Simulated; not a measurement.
BHF2: several calculations on one system

## 1. Relaxation

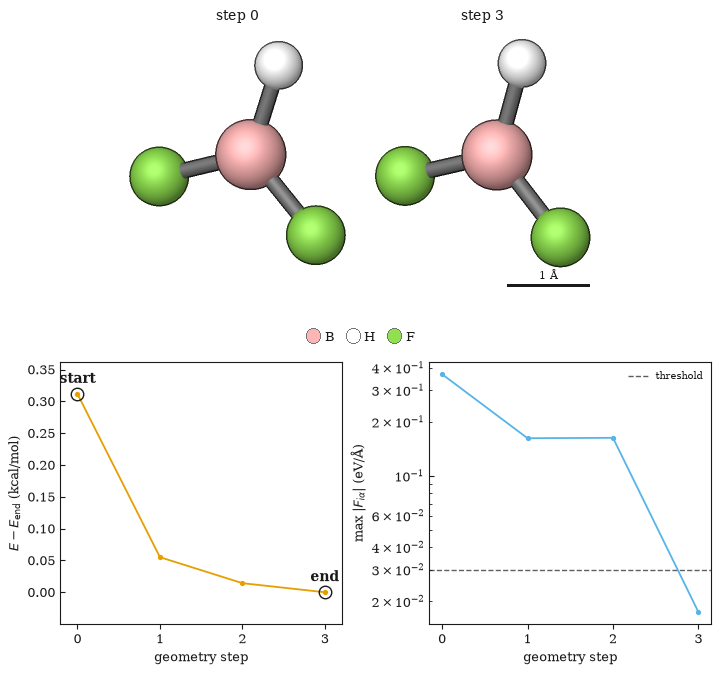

First and last geometry of a relaxation of BHF$_{2}$, with the history of the run. The picture is a ball-and-stick view, seen at a tilt.

The run was meant to prepare an end point of a later path (reaction) calculation, from a guessed geometry; whether the relaxed structure still is that end point isn't judged here.

Computed with an electronic-structure code, RKS B3LYP-D4/def2-SVP. (no spin polarisation; force threshold 0.03 eV/Å; at most 50 steps)

**Did the run converge, and what did it change?**

It converged. The H atom moves most after the best rigid fit: 0.032 Å. Largest moves by element: H 0.032 Å, F 0.027 Å, B 0.016 Å. Near-neighbour distances that change, for instance: B–H 1.187 → 1.200 Å. Among the angles between lasting bonds that change: H–B–F 117.5° → 121.0°, H–B–F 123.8° → 121.1°. After 3 geometry steps the energy has fallen by 0.31 kcal/mol. Largest force component: 0.37 eV/Å at the start, 0.017 eV/Å at the end. Cost: 4.2 s on 1 thread of Arm Neoverse V1 (shared host), peak memory 0.1 GiB.

## 2. Relaxation

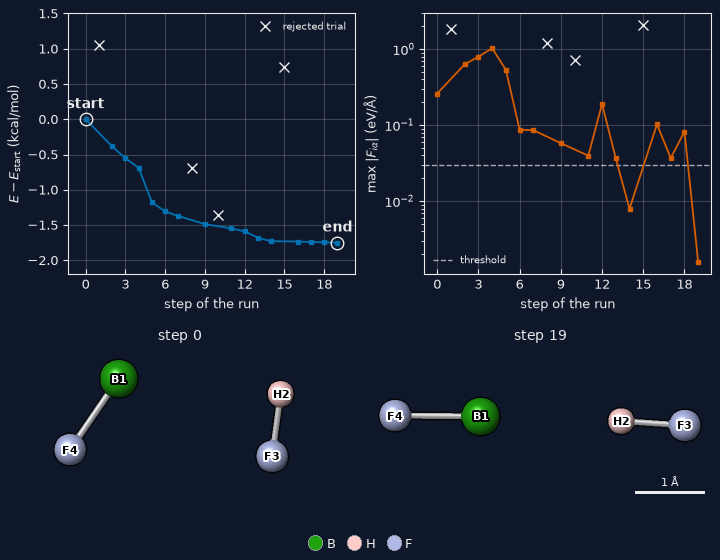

First and last geometry of a relaxation of BHF2, with the history of the run. Style: ball-and-stick. Shown face on.

The run was meant to prepare an end point of a later path (reaction) calculation, from a guessed geometry; whether the relaxed structure still is that end point isn't judged here.

Theory: RKS B3LYP-D4/def2-SVP.

Input
```yaml
crystal:
  periodic: [false, false, false]
  atoms:
    - { symbol: B, position_ang: [-0.866653, 0.00264, 0.214548] }
    - { symbol: H, position_ang: [1.320235, -0.003188, 1.170366] }
    - { symbol: F, position_ang: [1.656315, 0.002727, 0.306866] }
    - { symbol: F, position_ang: [-0.986197, -0.00218, -1.042981] }
basis:
  gaussian: { orbitals: def2-SVP }
hamiltonian:
  xc: b3lyp
  dispersion: d4
relax:
  f_tol: 0.03
  max_steps: 50
```

Run as
```bash
dft run input.yaml --threads 1 --pin off --max-ram 2048MiB --backend cpu --events-out ev --progress --plain --runs-dir out
```

Question: Did the run converge, and what did it change?

Answer: It converged. F3 moves most after the best rigid fit: 0.90 Å. By element the largest moves are F 0.90 Å, B 0.56 Å, H 0.49 Å. Some distances before and after: H2–F3 0.927 → 0.938 Å, B1–F4 1.263 → 1.257 Å. Over 15 accepted moves (19 points after the start) the energy falls by 1.75 kcal/mol. The largest force component goes from 0.26 to 0.0016 eV/Å. The line search rejected the trial steps at points 1, 8, 10, 15 of the run, counted from 0. The forces were under the threshold at step 14 (counted from 0), but the run went on from there.

Limits of the set-up: the start holds two separate molecules, 2.4 Å apart at their closest, whose relative position is a soft coordinate.

## 3. Path

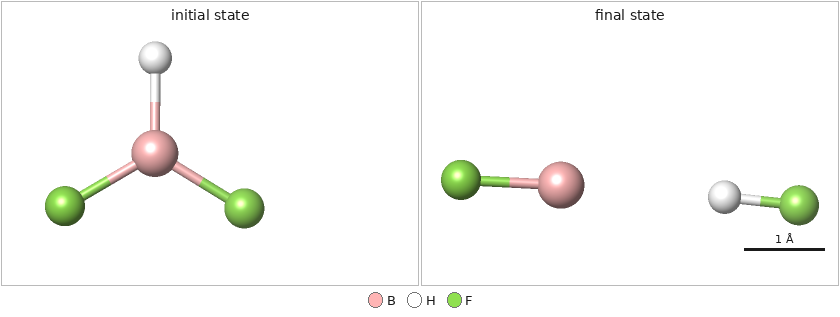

The two relaxed end points of a path for BHF$_{2}$. A ball-and-stick model, seen face on.

The calculation used an electronic-structure code, RKS B3LYP-D4/def2-SVP.

Set-up: 9 movable images; climbing image; force threshold 0.05 eV/Å; iteration limit 60.

Start:
```xyz
4

B     0.2787    0.0000    0.2010
H     0.2166    0.0000    1.3998
F     1.4400    0.0000   -0.4171
F    -0.8117    0.0000   -0.5349
```

End:
```xyz
4

B    -0.6203    0.0000   -0.1442
H     1.3223    0.0000    0.5506
F     2.2161    0.0000    0.8346
F    -1.7944    0.0000   -0.5923
```

**Predict the minimum-energy path and its barrier.**

The highest point, image 4, lies 106.8 kcal/mol above the start and 13.6 kcal/mol above the end; the end is at +93.2 kcal/mol relative to the start. Breaking: B1–F3 (1.32 → 1.84 at the top → 3.00 Å), B1–H2 (1.20 → 1.38 at the top → 2.06 Å). Forming: H2–F3 (2.19 → 1.14 at the top → 0.94 Å). The band is converged. At the top, the vibrational analysis gives one imaginary mode (1228i cm⁻¹), as a transition state must have.

Energies of the converged images:

| image | path (Å) | E (kcal/mol) |
| --- | --- | --- |
| 0 | 0.00 | 0.0 |
| 1 | 0.29 | 10.4 |
| 2 | 0.58 | 43.3 |
| 3 | 0.88 | 88.0 |
| 4 | 1.17 | 106.8 |
| 5 | 1.50 | 98.3 |
| 6 | 1.83 | 94.3 |
| 7 | 2.15 | 93.7 |
| 8 | 2.48 | 93.5 |
| 9 | 2.81 | 93.3 |
| 10 | 3.14 | 93.2 |

The geometry at the top of the path:

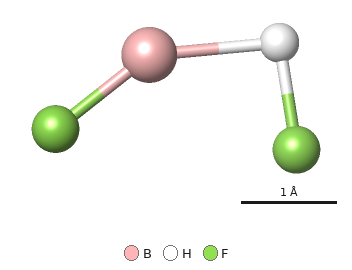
